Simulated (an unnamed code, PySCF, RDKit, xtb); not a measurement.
# C2OS2: from the formula to a structure, part 2 of 2

Task: start from the formula C2OS2, draw up candidate structures, narrow them down in stages, and characterise the one that lies lowest at 298.15 K.

xtb, the unnamed code and PySCF; isolated molecules.

## (11) c461a at CCSD(T)/def2-SVP

input.yaml reads:

```yaml
crystal:
  periodic: [false, false, false]
  atoms:
    - {symbol: C, position_ang: [-1.086419, -1.574210, 1.034013]}
    - {symbol: C, position_ang: [0.135273, -1.312592, 0.659766]}
    - {symbol: O, position_ang: [1.256712, -1.199162, 0.311186]}
    - {symbol: S, position_ang: [-2.935902, 0.786543, 1.710081]}
    - {symbol: S, position_ang: [-2.574066, -1.145624, 1.519399]}
basis:
  gaussian: {orbitals: def2-SVP}
correlation: {method: ccsd_t, frozen_orbitals: {O: 1, S: 5, C: 1}}
```

The run is started by

```sh
$ dft run input.yaml --threads 1 --pin off --max-ram 2610MiB --events-out events.jsonl --progress --plain --runs-dir runs
```

Output, cut to the lines that bear on the results:

```text
Warning: RAYON_NUM_THREADS=1 ignored (pool sized by the plan → 1); use --threads N
Functional definition: HF
  name "HF"
[...]
740 factors; integrals over basis functions are off by at most 1.0e-3 eV
[...]
mean field -25718.85092828 eV, -945.1503387512 hartree, gradient 2.1e-6 eV, S^2 0.000000; 3 other end points of the search recorded, 0 dependent functions left out; unrestricted orbitals would lower it
[...]
13 core orbitals not correlated: weight in the atoms' cores, before any rotation towards them, 1.000 or more for the frozen orbitals, at most 0.000 for the correlated occupied ones
reference -25718.85092828 eV, -945.1503387512 hartree; 13, 13 occupied and 52, 52 virtual orbitals, 740 factors
second order -19.36253417 eV of doubles, -0.00000000 eV of singles
cycle   1  -18.57925773 eV  change    7.8e-1 eV  update   1.9e-1
[...]
cycle  13  -19.58082361 eV  change    1.3e-5 eV  update   1.9e-5
perturbative correction -1.12887509 eV, -0.0414853945 hartree
Total energy: -25739.56062698 eV, -945.9114061409 hartree
```

Wall time 17 s (1 thread of Intel Xeon at 2.50GHz (Skylake/Cascade Lake), shared host).

For c415a, c461a the log finds that unrestricted Hartree-Fock orbitals lie lower, a sign to watch the closed-shell reference there.

## (12) The ranking

Energies in kcal/mol from c415a; G adds the thermal terms to the CCSD(T)/def2-SVP + MP2/def2-TZVPP - MP2/def2-SVP energy. The columns left of the relaxed level are at the tight-binding geometries.

```tsv
label	SMILES	spin	GFN2-xTB	HF/STO-3G	r2SCAN-D4/def2-SVP	PBE-D3(BJ)/def2-SVP	HF/def2-SVP	MP2/def2-SVP	CCSD(T)/def2-SVP + MP2/def2-TZVPP - MP2/def2-SVP	G	share at equilibrium	T1
c415a	[O][C]1[S][C]1[S] ‡	singlet	0.0	0.0	0.0	0.0	0.0	0.0	0.0	0.0	100.0 %	0.022
c461a	O=C=C=S=S	singlet	5.0	63.4	20.4	19.6	27.2	24.9	17.2	16.7	< 0.1 %	0.027
```

‡ marks the bonded skeleton alone, with all bonds drawn single: no Lewis structure was assigned that passes a check against the bond lengths.

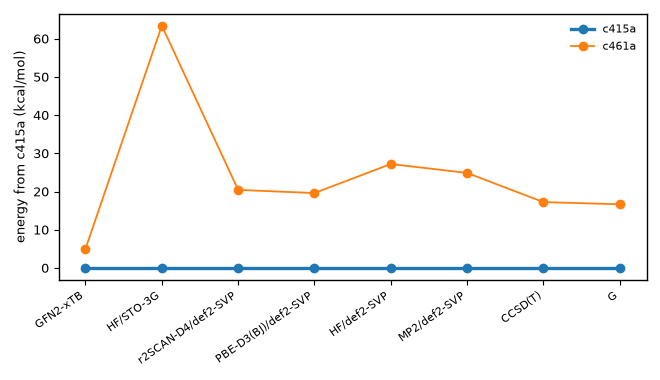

The finalists at each level, measured from c415a.

Lowest found: c415a, `[O][C]1[S][C]1[S]` ‡, a singlet of point group Cs. Bond lengths: C1–C2 1.421 Å, C1–O3 1.188 Å, C1–S4 1.899 Å, C2–S4 1.801 Å, C2–S5 1.618 Å. Angles: C1–C2–S4 71.1°, C1–C2–S5 146.4°, S4–C2–S5 142.4°, C2–C1–O3 155.8°, C2–C1–S4 63.8°, O3–C1–S4 140.4°, C1–S4–C2 45.1°.

```xyz
5

C    -1.6548   -0.5386    0.7089
C    -0.5292   -1.2451    1.2121
O    -2.5248   -0.2954   -0.0625
S    -0.9483    0.0765    2.3612
S     0.5170   -2.4576    0.9782
```

‡ marks the bonded skeleton alone, with all bonds drawn single: no Lewis structure was assigned that passes a check against the bond lengths.

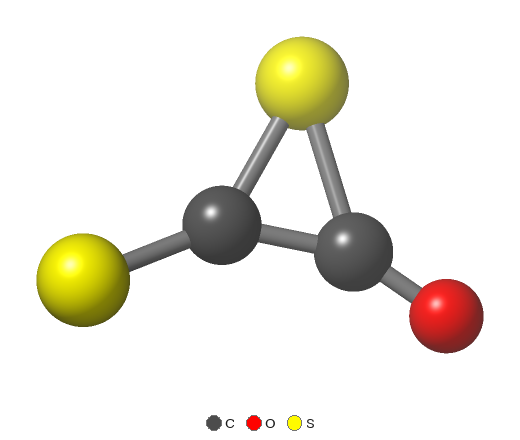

The lowest structure found, seen from a chosen angle (carbon dark grey, oxygen red, sulfur yellow).

## (13) Density, orbitals and dipole (PBE0/def2-TZVPD)

input.yaml reads:

```yaml
basis:
  gaussian:
    orbitals: def2-TZVPD
crystal:
  periodic: [false, false, false]
  atoms:
    - symbol: C
      position_ang: [-1.654770, -0.538552, 0.708862]
    - symbol: C
      position_ang: [-0.529162, -1.245059, 1.212068]
    - symbol: O
      position_ang: [-2.524819, -0.295382, -0.062473]
    - symbol: S
      position_ang: [-0.948285, 0.076462, 2.361174]
    - symbol: S
      position_ang: [0.517027, -2.457573, 0.978247]
hamiltonian:
  xc: pbe0
output:
  forces: true
  orbitals: {seedname: orbitals}
```

The run is started by

```sh
$ dft run input.yaml --threads 1 --pin off --max-ram 2610MiB --events-out events.jsonl --progress --plain --runs-dir runs
```

Output, cut to the lines that bear on the results:

```text
Warning: RAYON_NUM_THREADS=1 ignored (pool sized by the plan → 1); use --threads N
Functional definition: PBE0
  name "PBE0"
[...]
1162 factors; their error is unknown
[...]
mean field -25780.09825777 eV, -947.4011365949 hartree, gradient 3.4e-5 eV, S^2 0.000000; 0 other end points of the search recorded, 0 dependent functions left out
[...]
reference -25780.09830777 eV, -947.4011384322 hartree; 26, 26 occupied and 180, 180 virtual orbitals, 1162 factors
Total energy: -25780.09830777 eV, -947.4011384322 hartree
Atom 0 at    -1.654770    -0.538552     0.708862 Å, force    -0.753506     0.399488    -0.429216 eV/Å
Atom 1 at    -0.529162    -1.245059     1.212068 Å, force     0.165091     0.049541     0.267985 eV/Å
Atom 2 at    -2.524819    -0.295382    -0.062473 Å, force     1.304689    -0.363479     1.157901 eV/Å
Atom 3 at    -0.948285     0.076462     2.361174 Å, force    -0.082872    -0.804577    -1.118883 eV/Å
Atom 4 at     0.517027    -2.457573     0.978247 Å, force    -0.633402     0.719027     0.122213 eV/Å
Dipole moment:     0.075180     0.110748     0.232989 e Å
```

Run time: 24 s. Hardware: 1 thread of Intel Xeon at 2.50GHz (Skylake/Cascade Lake), shared host; peak memory 0.49 GiB.

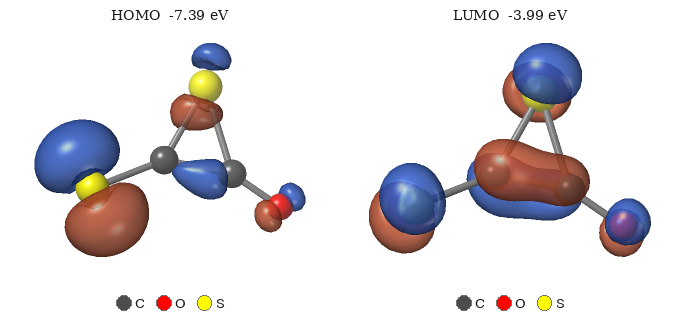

Frontier orbitals of this run, surfaces at ±0.2 Å^-3/2.

## (14) Frequencies after a tight-binding relaxation (GFN2-xTB)

start.xyz reads:

```xyz
5
c415a
C     -1.654770    -0.538552     0.708862
C     -0.529162    -1.245059     1.212068
O     -2.524819    -0.295382    -0.062473
S     -0.948285     0.076462     2.361174
S      0.517027    -2.457573     0.978247
```

The run is started by

```sh
$ xtb start.xyz --gfn 2 --ohess tight
```

Output, cut to the lines that bear on the results:

```text
* xtb version 6.7.1
[...]
          :  # basis functions                  32          :
[...]
          :  # electrons                        26          :
[...]
          :  Hamiltonian                  GFN2-xTB          :
[...]
          :  net charge                          0          :
          :  unpaired electrons                  0          :
[...]
   *** convergence criteria satisfied after 12 iterations ***
[...]
   *** GEOMETRY OPTIMIZATION CONVERGED AFTER 11 ITERATIONS ***
[...]
   *** convergence criteria satisfied after 3 iterations ***
[...]
         ::                     SUMMARY                     ::
         :::::::::::::::::::::::::::::::::::::::::::::::::::::
         :: total energy             -14.775000606893 Eh    ::
         :: gradient norm              0.000649193631 Eh/a0 ::
         :: HOMO-LUMO gap              0.955341249475 eV    ::
         ::.................................................::
         :: SCC energy               -14.905246971296 Eh    ::
         :: -> isotropic ES            0.019976591648 Eh    ::
         :: -> anisotropic ES          0.002833141205 Eh    ::
         :: -> anisotropic XC          0.003515181229 Eh    ::
         :: -> dispersion             -0.004283807093 Eh    ::
         :: repulsion energy           0.130246364402 Eh    ::
         :: add. restraining           0.000000000000 Eh    ::
         :: total charge              -0.000000000000 e     ::
         :::::::::::::::::::::::::::::::::::::::::::::::::::::
[...]
        13        2.0000           -0.4023034             -10.9472 (HOMO)
        14                         -0.3671953              -9.9919 (LUMO)
[...]
     #   Z          covCN         q      C6AA      α(0)
     1   6 C        2.811     0.277    22.326     7.741
     2   6 C        2.928     0.071    26.422     8.430
     3   8 O        0.857    -0.241    18.748     5.805
     4  16 S        1.975    -0.016   141.714    20.036
     5  16 S        1.018    -0.090   142.906    20.219
[...]
          | TOTAL ENERGY              -14.775000606894 Eh   |
          | TOTAL ENTHALPY            -14.754291748679 Eh   |
          | TOTAL FREE ENERGY         -14.789375532064 Eh   |
          | GRADIENT NORM               0.000649022534 Eh/α |
[...]
```

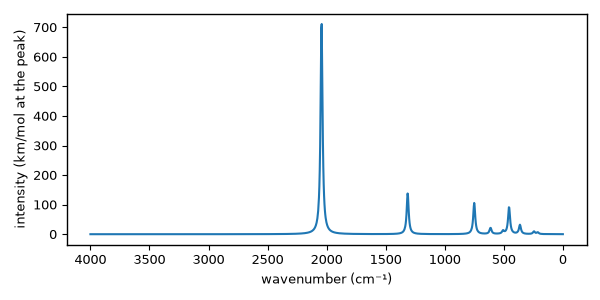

Harmonic infrared spectrum, unscaled, lines broadened by 10 cm⁻¹.

## (15) Electronic excitations (TD-B3LYP/def2-SVPD)

An in-house driver calls PySCF's response routines at TD-B3LYP/def2-SVPD; it has no typed input.

Output:

```text
coarse grid: 6512 points
cycle   1  E = -947.1989757909  dE =  9.290e-01  |g| = 7.979e-01  |ddm| = 4.289e+00
cycle   2  E = -945.8602182024  dE =  1.339e+00  |g| = 2.593e+00  |ddm| = 3.412e+00
cycle   3  E = -947.3273980675  dE = -1.467e+00  |g| = 2.049e-01  |ddm| = 2.545e+00
cycle   4  E = -947.3223828977  dE =  5.015e-03  |g| = 2.346e-01  |ddm| = 7.544e-01
cycle   5  E = -947.3406282228  dE = -1.825e-02  |g| = 3.721e-02  |ddm| = 4.666e-01
cycle   6  E = -947.3409620983  dE = -3.339e-04  |g| = 1.383e-02  |ddm| = 9.957e-02
cycle   7  E = -947.3410200529  dE = -5.795e-05  |g| = 3.098e-03  |ddm| = 2.562e-02
cycle   8  E = -947.3410214971  dE = -1.444e-06  |g| = 1.802e-03  |ddm| = 9.321e-03
final grid: 57120 points
cycle   9  E = -947.4448115220  dE =  2.591e-06  |g| = 6.559e-03  |ddm| = 3.776e-02
cycle  10  E = -947.4447327781  dE =  7.874e-05  |g| = 1.789e-02  |ddm| = 3.426e-02
cycle  11  E = -947.4448228710  dE = -9.009e-05  |g| = 1.666e-03  |ddm| = 2.536e-02
cycle  12  E = -947.4448236655  dE = -7.946e-07  |g| = 1.489e-04  |ddm| = 2.723e-03
cycle  13  E = -947.4448236712  dE = -5.703e-09  |g| = 5.805e-05  |ddm| = 6.156e-04
cycle  14  E = -947.4448236716  dE = -4.252e-10  |g| = 4.375e-05  |ddm| = 1.592e-04
cycle  15  E = -947.4448236723  dE = -6.401e-10  |g| = 6.114e-06  |ddm| = 6.495e-05
converged SCF energy = -947.4448236723

Static polarisability (au): isotropic 72.904, principal 43.125 73.505 102.082

Singlet excitations
state   eV       nm        f      main configurations
  1   1.8089    685.4   0.00025   H->L 1.00
  2   3.0782    402.8   0.00045   H-2->L 0.99
  3   3.7006    335.0   0.08453   H-1->L 0.88
  4   4.5751    271.0   0.02850   H->L+1 0.94
  5   5.1722    239.7   0.00007   H-1->L+1 0.98
  6   5.3780    230.5   0.00004   H->L+2 0.95
  7   5.5237    224.5   0.05042   H-3->L 0.73, H-2->L+1 0.14
  8   5.9483    208.4   0.00004   H-4->L 0.96

Triplet excitations (Tamm-Dancoff, eV): 1.4108 2.0055 2.7263
```

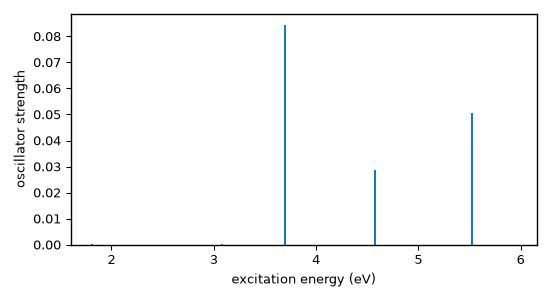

Vertical excitations as sticks.

The roots found:

```tsv
excited state	energy (eV)	strength
1	1.809	0.0003
2	3.078	0.0004
3	3.701	0.0845
4	4.575	0.0285
5	5.172	0.0001
6	5.378	0.0000
7	5.524	0.0504
8	5.948	0.0000
```

## (16) NMR shieldings (GIAO PBE0/pcSseg-1)

An in-house driver calls PySCF's response routines at GIAO PBE0/pcSseg-1; it has no typed input.

Output:

```text
coarse grid: 6512 points
cycle   1  E = -947.0776757262  dE =  9.753e-01  |g| = 7.987e-01  |ddm| = 2.686e+00
cycle   2  E = -946.0163322726  dE =  1.061e+00  |g| = 2.385e+00  |ddm| = 2.554e+00
cycle   3  E = -947.2056736970  dE = -1.189e+00  |g| = 1.953e-01  |ddm| = 1.989e+00
cycle   4  E = -947.2048491652  dE =  8.245e-04  |g| = 2.018e-01  |ddm| = 4.647e-01
cycle   5  E = -947.2175206144  dE = -1.267e-02  |g| = 2.836e-02  |ddm| = 2.471e-01
cycle   6  E = -947.2176931548  dE = -1.725e-04  |g| = 1.140e-02  |ddm| = 3.573e-02
cycle   7  E = -947.2177306813  dE = -3.753e-05  |g| = 1.956e-03  |ddm| = 1.435e-02
cycle   8  E = -947.2177314781  dE = -7.968e-07  |g| = 9.566e-04  |ddm| = 3.595e-03
final grid: 57120 points
cycle   9  E = -947.2625888880  dE =  1.560e-05  |g| = 1.331e-02  |ddm| = 1.948e-02
cycle  10  E = -947.2624303769  dE =  1.585e-04  |g| = 2.994e-02  |ddm| = 3.523e-02
cycle  11  E = -947.2626243998  dE = -1.940e-04  |g| = 2.545e-03  |ddm| = 2.622e-02
cycle  12  E = -947.2626259618  dE = -1.562e-06  |g| = 1.022e-03  |ddm| = 3.770e-03
cycle  13  E = -947.2626262842  dE = -3.224e-07  |g| = 8.599e-05  |ddm| = 1.310e-03
cycle  14  E = -947.2626262858  dE = -1.580e-09  |g| = 4.642e-05  |ddm| = 1.157e-04
cycle  15  E = -947.2626262862  dE = -4.707e-10  |g| = 1.148e-05  |ddm| = 4.789e-05
converged SCF energy = -947.2626262862

GIAO shielding tensors (ppm)
atom      isotropic    diamagn.    paramagn.     s11        s22        s33       span
  0 C       13.642     252.834    -239.192    -45.492     11.262     75.155    120.647
  1 C      -37.858     259.426    -297.284   -169.589   -109.992    166.008    335.597
  2 O     -202.982     397.830    -600.811   -813.219   -139.429    343.704   1156.923
  3 S     -358.638    1052.752   -1411.390  -1825.919      6.219    743.784   2569.703
  4 S     -661.553    1054.775   -1716.328  -2516.547   -290.398    822.286   3338.832
```

Isotropic shieldings (absolute, not shifts):

```tsv
atoms	shielding (ppm)
C1	13.6
C2	-37.9
O3	-203.0
S4	-358.6
S5	-661.6
```

## (17) The cation at the same geometry (PBE0/def2-TZVPD)

Changes to input.yaml since step 13:

```diff
@@ -1,4 +1 @@
-basis:
-  gaussian:
-    orbitals: def2-TZVPD
 crystal:
@@ -16,6 +13,6 @@
       position_ang: [0.517027, -2.457573, 0.978247]
-hamiltonian:
-  xc: pbe0
-output:
-  forces: true
-  orbitals: {seedname: orbitals}
+basis:
+  gaussian: {orbitals: def2-TZVPD}
+total_charge: 1
+hamiltonian: {xc: {name: PBE0}}
+magnetization: {spin_polarized: true, initial_magnetization: 1}
```

The run is started by

```sh
$ dft run input.yaml --threads 1 --pin off --max-ram 2610MiB --events-out events.jsonl --progress --plain --runs-dir runs
```

Output:

```text
Warning: RAYON_NUM_THREADS=1 ignored (pool sized by the plan → 1); use --threads N
[... 2 set-up lines as earlier in the session ...]
  parameter a = 0.25
  parameter kappa = 0.804
  parameter beta = 0.06672455060314922
  exchange = (1 - a)*pbe_x(kappa = kappa, mu = beta*pi^2/3) + a*exact_x
  correlation = pbe_c(beta = beta)
1162 factors; their error is unknown
mean field evaluation 1: about -25751.4037 eV, gradient 6.5e1 eV
mean field evaluation 2: about -25533.9520 eV, gradient 1.8e2 eV
mean field evaluation 4: about -25762.4163 eV, gradient 4.6e1 eV
mean field evaluation 8: about -25770.6171 eV, gradient 3.4e-1 eV
mean field evaluation 16: about -25770.6871 eV, gradient 1.4e-2 eV
mean field evaluation 32: about -25770.6686 eV, gradient 1.5e0 eV
mean field -25770.68709583 eV, -947.0552827725 hartree, gradient 2.7e-5 eV, S^2 0.768687; 4 other end points of the search recorded, 0 dependent functions left out
reference -25770.68713001 eV, -947.0552840286 hartree; 26, 25 occupied and 180, 181 virtual orbitals, 1162 factors
Total energy: -25770.68713001 eV, -947.0552840286 hartree
```

It took 56 s on 1 thread of Intel Xeon at 2.50GHz (Skylake/Cascade Lake), shared host; peak memory 0.6 GiB.

Difference from the parent: 9.41 eV.

## (18) The anion at the same geometry (PBE0/def2-TZVPD)

input.yaml reads:

```yaml
crystal:
  periodic: [false, false, false]
  atoms:
    - {symbol: C, position_ang: [-1.654770, -0.538552, 0.708862]}
    - {symbol: C, position_ang: [-0.529162, -1.245059, 1.212068]}
    - {symbol: O, position_ang: [-2.524819, -0.295382, -0.062473]}
    - {symbol: S, position_ang: [-0.948285, 0.076462, 2.361174]}
    - {symbol: S, position_ang: [0.517027, -2.457573, 0.978247]}
basis:
  gaussian:
    orbitals: def2-TZVPD
total_charge: -1
magnetization:
  spin_polarized: true
  initial_magnetization: 1
hamiltonian:
  xc: pbe0
scf:
  lower_state_search: off
```

The run is started by

```sh
$ dft run input.yaml --threads 1 --pin off --max-ram 2610MiB --events-out events.jsonl --progress --plain --runs-dir runs
```

Output, cut to the lines that bear on the results:

```text
Warning: RAYON_NUM_THREADS=1 ignored (pool sized by the plan → 1); use --threads N
[... 2 set-up lines as earlier in the session ...]
[...]
1162 factors; their error is unknown
[...]
mean field -25782.17347578 eV, -947.4773994500 hartree, gradient 5.3e-6 eV, S^2 0.754346; 0 other end points of the search recorded, 0 dependent functions left out
reference -25782.17351704 eV, -947.4774009663 hartree; 27, 26 occupied and 179, 180 virtual orbitals, 1162 factors
Total energy: -25782.17351704 eV, -947.4774009663 hartree
Checks for a lower state left out: stability, starts, cluster_reference, orbital_swaps, neighbouring_geometries, increment
```

Run time: 23 s. Hardware: 1 thread of Intel Xeon at 2.50GHz (Skylake/Cascade Lake), shared host; peak memory 0.54 GiB.

Parent less the species with the added electron: 2.08 eV.

## (19) The triplet at the same geometry (PBE0/def2-TZVPD)

input.yaml reads:

```yaml
crystal:
  periodic: [false, false, false]
  atoms:
    - symbol: C
      position_ang: [-1.654770, -0.538552, 0.708862]
    - symbol: C
      position_ang: [-0.529162, -1.245059, 1.212068]
    - symbol: O
      position_ang: [-2.524819, -0.295382, -0.062473]
    - symbol: S
      position_ang: [-0.948285, 0.076462, 2.361174]
    - symbol: S
      position_ang: [0.517027, -2.457573, 0.978247]
basis:
  gaussian:
    orbitals: def2-TZVPD
magnetization:
  spin_polarized: true
  initial_magnetization: 2
hamiltonian:
  xc: pbe0
```

The run is started by

```sh
$ dft run input.yaml --threads 1 --pin off --max-ram 2610MiB --events-out events.jsonl --progress --plain --runs-dir runs
```

Output, cut to the lines that bear on the results:

```text
Warning: RAYON_NUM_THREADS=1 ignored (pool sized by the plan → 1); use --threads N
[... 7 set-up lines as earlier in the session ...]
1162 factors; their error is unknown
mean field evaluation 1: about -25771.6155 eV, gradient 4.0e1 eV
mean field evaluation 2: about -25728.3976 eV, gradient 9.7e1 eV
mean field evaluation 4: about -25777.8296 eV, gradient 1.3e1 eV
mean field evaluation 8: about -25778.6030 eV, gradient 2.2e-1 eV
mean field evaluation 16: about -25778.6733 eV, gradient 2.8e-3 eV
mean field evaluation 32: about -25778.6495 eV, gradient 1.7e0 eV
mean field -25778.67327572 eV, -947.3487694704 hartree, gradient 2.1e-5 eV, S^2 2.010955; 4 other end points of the search recorded, 0 dependent functions left out
reference -25778.67333009 eV, -947.3487714685 hartree; 27, 25 occupied and 179, 181 virtual orbitals, 1162 factors
Total energy: -25778.67333009 eV, -947.3487714685 hartree
```

It took 57 s on 1 thread of Intel Xeon at 2.50GHz (Skylake/Cascade Lake), shared host; peak memory 0.61 GiB.

It lies 1.42 eV above the singlet.

## (20) Stability of the closed-shell solution (PBE0/def2-SVP)

Changes to start.xyz since step 14:

```diff
@@ -1,3 +1,3 @@
 5
-c415a
+
 C     -1.654770    -0.538552     0.708862
```

calc.py reads:

```python
# O=c1sc1=S
from pyscf import gto, dft

mol = gto.M(
    atom='start.xyz',
    max_memory=1860,
    verbose=3,
    basis='def2-svp',
    spin=0,
)

ks = dft.RKS(mol)
ks.xc = 'pbe0'
ks = ks.density_fit(auxbasis='def2-universal-jkfit')
ks.max_cycle = 100
ks.grids.level = 3
ks.kernel()
if not ks.converged:
    ks = ks.newton().run(ks.mo_coeff, ks.mo_occ)

etot = ks.e_tot
print('E(%s) = %.9f' % ('PBE0', etot))
mo_i, mo_e, stable_i, stable_e = ks.stability(internal=True, external=True, return_status=True)
print('stable: internal', stable_i, 'external', stable_e)
```

The run is started by

```sh
$ OMP_NUM_THREADS=1 python calc.py
```

Output:

```text
converged SCF energy = -946.951545559882
E(PBE0) = -946.951545560
<class 'pyscf.df.df_jk.DFRKS'> wavefunction is stable in the internal stability analysis
<class 'pyscf.df.df_jk.DFRKS'> wavefunction is stable in the real -> complex stability analysis
<class 'pyscf.df.df_jk.DFRKS'> wavefunction is stable in the RHF/RKS -> UHF/UKS stability analysis
stable: internal True external True
```

## (21) Outcome

This closing draws on all 2 parts.

| quantity | value |
| --- | --- |
| lowest structure found | [O][C]1[S][C]1[S] ‡, singlet, Cs |
| next finalist | O=C=C=S=S, singlet, 16.7 kcal/mol higher in G |
| share at equilibrium, among the finalists | 100.0 % |
| funnel | 36 starts, 28 minima at GFN2-xTB, 13 screening runs, 3 relaxed, 2 ranked |
| harmonic wavenumbers, lowest and highest (PBE-D3(BJ)/def2-SVP) | 211 and 1978 cm⁻¹ |
| rotational constants, same geometry | 0.1756, 0.08144, 0.05564 cm⁻¹ |
| dipole moment (PBE0/def2-TZVPD) | 1.29 D |
| HOMO energy (PBE0/def2-TZVPD) | -7.39 eV |
| LUMO energy (PBE0/def2-TZVPD) | -3.99 eV |
| HOMO–LUMO gap (PBE0/def2-TZVPD) | 3.40 eV |
| lowest excitation (TD-B3LYP/def2-SVPD) | 1.81 eV (f = 0.000) |
| strongest of the states computed, same level | 3.70 eV (f = 0.085) |
| lowest triplet excitation, same level, Tamm-Dancoff | 1.41 eV |
| vertical ionisation energy | 9.41 eV |
| vertical electron affinity | 2.08 eV |
| vertical triplet less singlet | +1.42 eV |

**Reading.** The search ends on `[O][C]1[S][C]1[S]` ‡. Among the finalists first place is clear (16.7 kcal/mol); structures outside the list aren't covered. GFN2-xTB, HF/STO-3G, r2SCAN-D4/def2-SVP, PBE-D3(BJ)/def2-SVP, HF/def2-SVP and MP2/def2-SVP already put its bonding pattern lowest among the structures in one piece. A large T1 diagnostic among the finalists warns that one reference determinant may not suffice. It concerns: the winner; the finalist O=C=C=S=S (singlet). A loose complex, [C-]#[O+].[S+]#C[S-], lay -18.2 kcal/mol from the best structure in one piece at the screening level; it was neither relaxed nor ranked, and may be the true minimum. Lowest found is not proven lowest: the search is finite, and each finalist counts with one conformer.

‡ marks the bonded skeleton alone, with all bonds drawn single: no Lewis structure was assigned that passes a check against the bond lengths.
